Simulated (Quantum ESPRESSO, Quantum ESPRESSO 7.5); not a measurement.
# 1T-HfTe2, 1 layer: a series in biaxial strain

What law, if any, do the results for 1T-HfTe2, 1 layer follow against biaxial strain?

Method: plane-wave DFT, PBE, GBRV ultrasoft pseudopotentials, in Quantum ESPRESSO 7.5.

## (1) The starting structure

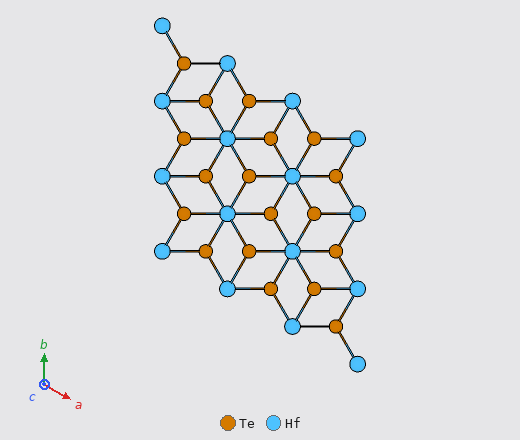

The cell as given, from above (tellurium orange, hafnium blue). 3×3×1 cells are drawn. Some periodic images of atoms are drawn too.

The cell holds 3 atoms: 2 Te and 1 Hf. Its edges and angles: a = 3.970 Å, b = 3.970 Å, c = 18.793 Å, α = 90.0°, β = 90.0°, γ = 120.0°. It derives from HfTe2. Vacuum lies along c.

Set-up: Cell and atoms are first relaxed; each strained cell is then held and the atoms relax in it. A periodic run with 15 Å of vacuum in the starting cell gives the vacuum levels, and bands follow along a path.

Members -2, -1, 0, 1 and 2 took the same steps and show in the table alone.

## (2) Relaxing cell and ions of the reference

What the set-up leaves free in this member is relaxed.

Input file ref.relax.in:

```
&control
  prefix = 'ref.relax'
  outdir = './out'
  pseudo_dir = './pseudo'
  nstep = 80
  forc_conv_thr = 0.0004
  calculation = 'vc-relax'
  etot_conv_thr = 1e-06
/
&system
  ibrav = 0
  nat = 3
  ntyp = 2
  ecutwfc = 50
  ecutrho = 250
  occupations = 'smearing'
  smearing = 'fd'
  degauss = 0.004
/
&electrons
  conv_thr = 1e-09
  mixing_beta = 0.4
  electron_maxstep = 120
  mixing_mode = 'plain'
/
&ions
/
&cell
  cell_dofree = '2Dxy'
  press_conv_thr = 0.3
/
ATOMIC_SPECIES
  Te  127.6000  te_pbe_v1.uspp.F.UPF
  Hf  178.4900  hf_pbe_v1.uspp.F.UPF
CELL_PARAMETERS angstrom
  3.97000000000000 0.00000000000000 0.00000000000000
  -1.98500000000000 3.43812085302422 0.00000000000000
  0.00000000000000 0.00000000000000 18.79314732994471
ATOMIC_POSITIONS crystal
  Te  0.666666666700 0.333333333300 0.399081636957
  Hf  0.000000000000 0.000000000000 0.500000000000
  Te  0.333333333300 0.666666666700 0.600918363043
K_POINTS automatic
  12 12 1 0 0 0
```

Launch:

```sh
$ OMP_NUM_THREADS=1 mpirun -n 4 pw.x -nk 4 -in ref.relax.in > ref.relax.out
```

The program printed:

```text
Program PWSCF v.7.5 starts
[citation notice left out]

     Parallel version (MPI & OpenMP), running on       4 processor cores
     Number of MPI processes:                 4
     Threads/MPI process:                     1

     MPI processes distributed on     1 nodes
[...]
Current dimensions of program PWSCF are:
     Max number of different atomic species (ntypx) = 10
     Max number of k-points (npk) =  40000
     Max angular momentum in pseudopotentials (lmaxx) =  4
     Message from routine setup:
     using ibrav=0 with symmetry is DISCOURAGED, use correct ibrav instead

     K-points division:     npool     =       4
     Subspace diagonalization in iterative solution of the eigenvalue problem:
     a serial algorithm will be used

     G-vector sticks info
     --------------------
     sticks:   dense  smooth     PW     G-vecs:    dense   smooth      PW
     Sum         955     769    223               115469    82683   12885

     Using Slab Decomposition

     bravais-lattice index     =            0
     lattice parameter (alat)  =       7.5022  a.u.
     unit-cell volume          =    1731.0426 (a.u.)^3
     number of atoms/cell      =            3
     number of atomic types    =            2
     number of electrons       =        24.00
     number of Kohn-Sham states=           16
     kinetic-energy cutoff     =      50.0000  Ry
     charge density cutoff     =     250.0000  Ry
     scf convergence threshold =      1.0E-09
     mixing beta               =       0.4000
     number of iterations used =            8  plain     mixing
     energy convergence thresh.=      1.0E-06
     force convergence thresh. =      4.0E-04
     press convergence thresh. =      3.0E-01
     Exchange-correlation= SLA  PW   PBE  PBE
                           (   1   4   3   4   0   0   0)
     nstep                     =           80

     celldm(1)=   7.502213  celldm(2)=   0.000000  celldm(3)=   0.000000
     celldm(4)=   0.000000  celldm(5)=   0.000000  celldm(6)=   0.000000

     crystal axes: (cart. coord. in units of alat)
               a(1) = (   1.000000   0.000000   0.000000 )
               a(2) = (  -0.500000   0.866025   0.000000 )
               a(3) = (   0.000000   0.000000   4.733790 )

     reciprocal axes: (cart. coord. in units 2 pi/alat)
               b(1) = (  1.000000  0.577350 -0.000000 )
               b(2) = (  0.000000  1.154701  0.000000 )
               b(3) = (  0.000000 -0.000000  0.211247 )

     PseudoPot. # 1 for Te read from file:
     ./pseudo/te_pbe_v1.uspp.F.UPF
     Pseudo is Ultrasoft + core correction, Zval =  6.0
     Generated by new atomic code, or converted to UPF format
     Using radial grid of  891 points,  5 beta functions with:
                l(1) =   0
                l(2) =   0
                l(3) =   1
                l(4) =   1
                l(5) =   2
     Q(r) pseudized with  6 coefficients,  rinner =    1.800   1.800   1.800
                                                       1.800   1.800

     PseudoPot. # 2 for Hf read from file:
     ./pseudo/hf_pbe_v1.uspp.F.UPF
     Pseudo is Ultrasoft + core correction, Zval = 12.0
     Generated by new atomic code, or converted to UPF format
     Using radial grid of  921 points,  8 beta functions with:
                l(1) =   0
                l(2) =   0
                l(3) =   0
                l(4) =   1
                l(5) =   1
                l(6) =   2
                l(7) =   2
                l(8) =   3
     Q(r) pseudized with  6 coefficients,  rinner =    1.200   1.200   1.200
                                                       1.200   1.200   1.200
                                                       1.200

     atomic species   valence    mass     pseudopotential
     Te                6.00   127.60000     Te( 1.00)
     Hf               12.00   178.49000     Hf( 1.00)

     12 Sym. Ops., with inversion, found

   Cartesian axes

     site n.     atom                  positions (alat units)
         1        Te     tau(   1) = (   0.5000000   0.2886751   1.8891688  )
         2        Hf     tau(   2) = (   0.0000000   0.0000000   2.3668951  )
         3        Te     tau(   3) = (  -0.0000000   0.5773503   2.8446215  )

     number of k points=    19  Fermi-Dirac smearing, width (Ry)=  0.0040
                       cart. coord. in units 2pi/alat
        k(    1) = (   0.0000000   0.0000000   0.0000000), wk =   0.0138889
        k(    2) = (   0.0000000   0.0962250   0.0000000), wk =   0.0833333
        k(    3) = (   0.0000000   0.1924501   0.0000000), wk =   0.0833333
        k(    4) = (   0.0000000   0.2886751   0.0000000), wk =   0.0833333
        k(    5) = (   0.0000000   0.3849002   0.0000000), wk =   0.0833333
        k(    6) = (   0.0000000   0.4811252   0.0000000), wk =   0.0833333
        k(    7) = (   0.0000000  -0.5773503   0.0000000), wk =   0.0416667
        k(    8) = (   0.0833333   0.1443376   0.0000000), wk =   0.0833333
        k(    9) = (   0.0833333   0.2405626   0.0000000), wk =   0.1666667
        k(   10) = (   0.0833333   0.3367877   0.0000000), wk =   0.1666667
[...]
k(   19) = (   0.3333333   0.5773503   0.0000000), wk =   0.0277778

     Dense  grid:   115469 G-vectors     FFT dimensions: (  40,  40, 180)

     Smooth grid:    82683 G-vectors     FFT dimensions: (  36,  36, 160)

     Estimated max dynamical RAM per process >     285.64 MB

     Estimated total dynamical RAM >       1.03 GB

     Check: negative core charge=   -0.000004

     Initial potential from superposition of free atoms

     starting charge      21.9996, renormalised to      24.0000

     negative rho (up, down):  1.175E-01 0.000E+00
     Starting wfcs are   21 randomized atomic wfcs

     total cpu time spent up to now is        2.0 secs

     per-process dynamical memory:    97.6 Mb

     Self-consistent Calculation

     iteration #  1     ecut=    50.00 Ry     beta= 0.40
     Davidson diagonalization with overlap
     ethr =  1.00E-02,  avg # of iterations =  2.8

     negative rho (up, down):  1.139E-01 0.000E+00

     total cpu time spent up to now is        4.0 secs

     total energy              =    -212.07662361 Ry
     estimated scf accuracy    <       1.20223731 Ry

     iteration #  2     ecut=    50.00 Ry     beta= 0.40
[...]
negative rho (up, down):  1.132E-01 0.000E+00

[...]
total energy              =    -212.08353022 Ry
     estimated scf accuracy    <       0.15989111 Ry

     iteration #  3     ecut=    50.00 Ry     beta= 0.40
[...]
negative rho (up, down):  1.149E-01 0.000E+00

[...]
End of self-consistent calculation

[...]
the Fermi energy is    -0.1755 ev

!    total energy              =    -212.14273187 Ry
     estimated scf accuracy    <          3.8E-10 Ry
     smearing contrib. (-TS)   =      -0.00063764 Ry
     internal energy E=F+TS    =    -212.14209422 Ry

     The total energy is F=E-TS. E is the sum of the following terms:
     one-electron contribution =    -509.02639803 Ry
     hartree contribution      =     254.74581243 Ry
     xc contribution           =    -104.50815529 Ry
     ewald contribution        =     146.64664668 Ry

     convergence has been achieved in  10 iterations

     negative rho (up, down):  1.149E-01 0.000E+00

     Forces acting on atoms (cartesian axes, Ry/au):

     atom    1 type  1   force =     0.00000000    0.00000000    0.02409286
     atom    2 type  2   force =    -0.00000000    0.00000000    0.00000000
     atom    3 type  1   force =     0.00000000    0.00000000   -0.02409286

     Total force =     0.034072     Total SCF correction =     0.000033

     Computing stress (Cartesian axis) and pressure

     negative rho (up, down):  1.149E-01 0.000E+00
          total   stress  (Ry/bohr**3)                   (kbar)     P=       -8.02
  -0.00003393  -0.00000000   0.00000000           -4.99       -0.00        0.00
  -0.00000000  -0.00003393   0.00000000           -0.00       -4.99        0.00
   0.00000000   0.00000000  -0.00009565            0.00        0.00      -14.07

     Energy error            =      2.7E-03 Ry
     Gradient error          =      2.4E-02 Ry/Bohr
     Cell gradient error     =      5.0E+00 kbar

     number of scf cycles    =   3
     number of bfgs steps    =   2

     enthalpy           old  =    -212.1400435405 Ry
     enthalpy           new  =    -212.1427318672 Ry

     CASE: enthalpy          _new < enthalpy          _old

     new trust radius        =       0.0647785635 bohr
     new conv_thr            =       0.0000000006 Ry

     new unit-cell volume =   1711.16635 a.u.^3 (   253.56869 Ang^3 )
     density =      2.84010 g/cm^3

CELL_PARAMETERS (angstrom)
   3.947141908   0.000000000   0.000000000
  -1.973570954   3.418325164   0.000000000
   0.000000000   0.000000000  18.793147330

ATOMIC_POSITIONS (crystal)
Te               0.6666666667        0.3333333333        0.4032271688
Hf               0.0000000000        0.0000000000        0.5000000000
Te               0.3333333333        0.6666666667        0.5967728312

[...]
NEW-OLD atomic charge density approx. for the potential
     New effective cutoffs (rho, wfc):  252.55   50.58

     Check: negative core charge=   -0.000003

     negative rho (up, down):  1.150E-01 0.000E+00

     total cpu time spent up to now is       80.4 secs

     per-process dynamical memory:   106.1 Mb

[...]
!    total energy              =    -212.14520551 Ry
[...]
Total force =     0.016222     Total SCF correction =     0.000003
[...]
number of bfgs steps    =   3
[...]
new trust radius        =       0.0547631163 bohr
[...]
!    total energy              =    -212.14583207 Ry
[...]
Total force =     0.000761     Total SCF correction =     0.000000
[...]
number of bfgs steps    =   4
[...]
new trust radius        =       0.0040438301 bohr
[...]
!    total energy              =    -212.14586328 Ry
[...]
Total force =     0.001222     Total SCF correction =     0.000005
[...]
number of bfgs steps    =   5
[...]
WARNING: bfgs curvature condition failed, Theta= 0.869
     new trust radius        =       0.0044482131 bohr
[...]
!    total energy              =    -212.14589726 Ry
[...]
Total force =     0.001421     Total SCF correction =     0.000009
[...]
number of bfgs steps    =   6
[...]
new trust radius        =       0.0066723196 bohr
[...]
!    total energy              =    -212.14594693 Ry
[...]
Total force =     0.001445     Total SCF correction =     0.000009
[...]
number of bfgs steps    =   7
[...]
new trust radius        =       0.0100084794 bohr
[...]
!    total energy              =    -212.14601523 Ry
[...]
Total force =     0.001341     Total SCF correction =     0.000007
[...]
number of bfgs steps    =   8
[...]
new trust radius        =       0.0150127192 bohr
[...]
!    total energy              =    -212.14610170 Ry
[...]
Total force =     0.001104     Total SCF correction =     0.000007
[...]
number of bfgs steps    =   9
[...]
new trust radius        =       0.0225190787 bohr
[...]
Self-consistent Calculation

     iteration #  1     ecut=    50.00 Ry     beta= 0.40
     Davidson diagonalization with overlap
     ethr =  1.00E-06,  avg # of iterations =  3.7

     negative rho (up, down):  1.148E-01 0.000E+00

     total cpu time spent up to now is      249.6 secs

     total energy              =    -212.14617319 Ry
     estimated scf accuracy    <       0.00003355 Ry

[...]
iteration # 11     ecut=    50.00 Ry     beta= 0.40
[...]
negative rho (up, down):  1.148E-01 0.000E+00

[...]
End of self-consistent calculation

          k = 0.0000 0.0000 0.0000 ( 10417 PWs)   bands (ev):

   -63.2584 -31.8440 -31.8440 -31.8378 -12.1762 -11.2036  -4.7216  -2.2887
    -2.2887  -1.6937   0.0685   0.0685   0.6863   0.6863   0.7516   3.3364

          k =-0.0000 0.0962 0.0000 ( 10411 PWs)   bands (ev):

   -63.2583 -31.8484 -31.8450 -31.8369 -12.1063 -11.1785  -4.6389  -2.6123
    -2.2681  -1.4649  -0.7097  -0.2931   0.6505   1.0503   1.1362   3.3371

          k =-0.0000 0.1924 0.0000 ( 10363 PWs)   bands (ev):

   -63.2580 -31.8604 -31.8478 -31.8344 -11.9058 -11.1079  -4.4087  -3.1015
    -2.2271  -1.8703  -1.2757  -0.7667   0.4487   1.5109   1.5116   2.9083

          k =-0.0000 0.2886 0.0000 ( 10353 PWs)   bands (ev):

   -63.2576 -31.8767 -31.8516 -31.8310 -11.6056 -11.0054  -4.1471  -3.5240
    -2.8826  -2.2232  -1.3874  -1.1036   0.1497   1.8120   1.8186   2.9912

          k =-0.0000 0.3848 0.0000 ( 10314 PWs)   bands (ev):

   -63.2572 -31.8930 -31.8555 -31.8276 -11.2691 -10.8887  -4.4331  -3.7371
    -3.1851  -2.2956  -1.7255  -1.2623  -0.0883   2.0091   2.1027   3.4803

          k =-0.0000 0.4810 0.0000 ( 10312 PWs)   bands (ev):

   -63.2570 -31.9048 -31.8583 -31.8251 -11.0117 -10.7687  -5.0003  -3.8746
    -2.9296  -2.3902  -2.0260  -1.3073  -0.2100   2.1489   2.2923   3.2505

[...]
the Fermi energy is    -0.2476 ev

!    total energy              =    -212.14619386 Ry
     estimated scf accuracy    <          8.5E-13 Ry
     smearing contrib. (-TS)   =      -0.00060897 Ry
     internal energy E=F+TS    =    -212.14558489 Ry

     The total energy is F=E-TS. E is the sum of the following terms:
     one-electron contribution =    -516.75550981 Ry
     hartree contribution      =     258.56984095 Ry
     xc contribution           =    -104.57587987 Ry
     ewald contribution        =     150.61596384 Ry

     convergence has been achieved in  11 iterations

     negative rho (up, down):  1.148E-01 0.000E+00

     Forces acting on atoms (cartesian axes, Ry/au):

     atom    1 type  1   force =     0.00000000    0.00000000    0.00048334
     atom    2 typ
```

Wall time 6.2 min (4 MPI ranks of Arm Neoverse V1, shared host); peak memory 1.2 GiB; 25 min of CPU time.

Step by step:

| step | energy less that of the first step (eV) | largest force (eV/Å) | volume (Å³) |
| --- | --- | --- | --- |
| 1 | 0.0000 | 1.0094 | 256.51 |
| 2 | -0.0428 | 0.8269 | 255.66 |
| 3 | -0.0794 | 0.6195 | 254.77 |
| 4 | -0.1131 | 0.2949 | 253.57 |
| 5 | -0.1216 | 0.0138 | 252.80 |
| 6 | -0.1220 | 0.0222 | 253.05 |
| 7 | -0.1225 | 0.0258 | 253.32 |
| 8 | -0.1232 | 0.0263 | 253.73 |
| 9 | -0.1241 | 0.0244 | 254.34 |
| 10 | -0.1253 | 0.0201 | 255.26 |
| 11 | -0.1265 | 0.0124 | 256.65 |
| 12 | -0.1272 | 0.0003 | 258.74 |
| 13 | -0.1272 | 0.0000 | 258.69 |
| 14 | -0.1267 | 0.0001 | 258.69 |

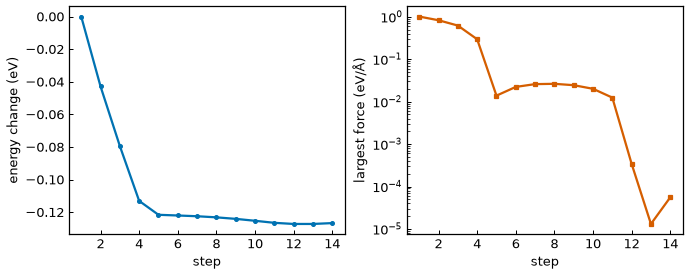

Energy and largest force along the relaxation.

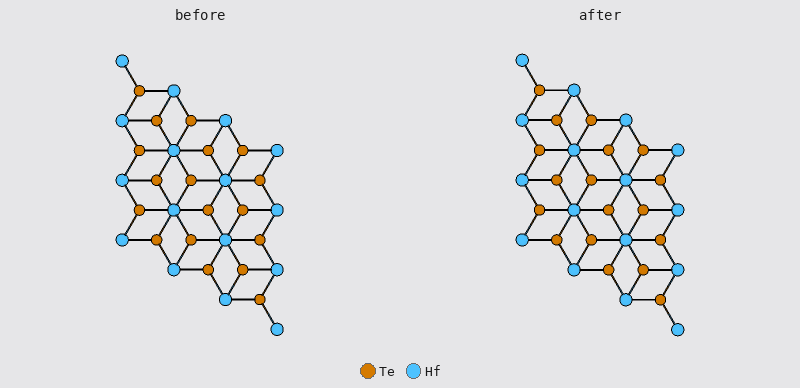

Before and after, at one scale.

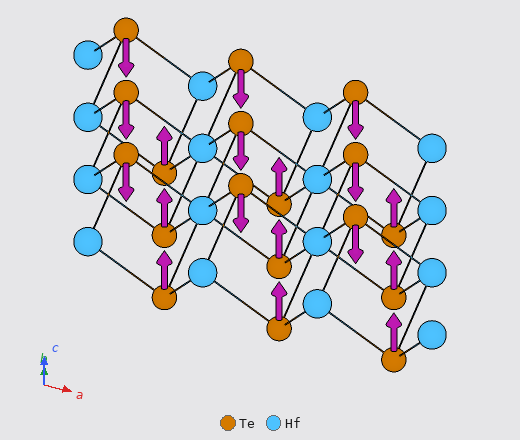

Displacements in the relaxation, exaggerated, measured against the changing cell; the longest in the cell stands for 0.13 Å. 3×3×1 cells are drawn. Some periodic images of atoms are drawn too.

| cell as run | before | after | change |
| --- | --- | --- | --- |
| a (Å) | 3.970 | 3.987 | +0.4 % |
| b (Å) | 3.970 | 3.987 | +0.4 % |

The atoms that moved most (Å, along periodic axes as changes of fractional coordinates times the final cell, across vacuum about the mean position):

| atom | dx | dy | dz | length |
| --- | --- | --- | --- | --- |
| Te1 | 0.000 | 0.000 | 0.130 | 0.130 |
| Te3 | 0.000 | 0.000 | -0.130 | 0.130 |

Final coordinates:

```xyz
3
Lattice="3.9868 0.0000 0.0000 -1.9934 3.4527 0.0000 0.0000 0.0000 18.7931" Properties=species:S:1:pos:R:3
Te    1.9934    1.1509    7.6301
Hf    0.0000    0.0000    9.3966
Te    0.0000    2.3018   11.1630
```

 The last row is no step: it is a fresh SCF in the final cell with a new plane-wave basis, +1 meV from the row before.

This step gave:

| Quantity | Value |
| --- | --- |
| free energy | -2886.3962 eV |
| energy at zero smearing | -2886.3925 eV |
| Fermi energy | -0.2906 eV |

(Part 1 of 7 ends here.)

[Logs are printed without paths, hosts, clocks, repeated set-up lines and the standing remarks that a program may print on its own settings, such as how far it seeks lower states.]

[Hosts, paths, dates, database ids (printed as entryN), source tags and the programs' standing remarks are cut or masked in the printed files.]

[Maps of the electrostatic potential energy from the unnamed code leave out the sawtooth potential of an applied field or a dipole correction, so their vacuum need not be flat; planar profiles and work functions include it.]
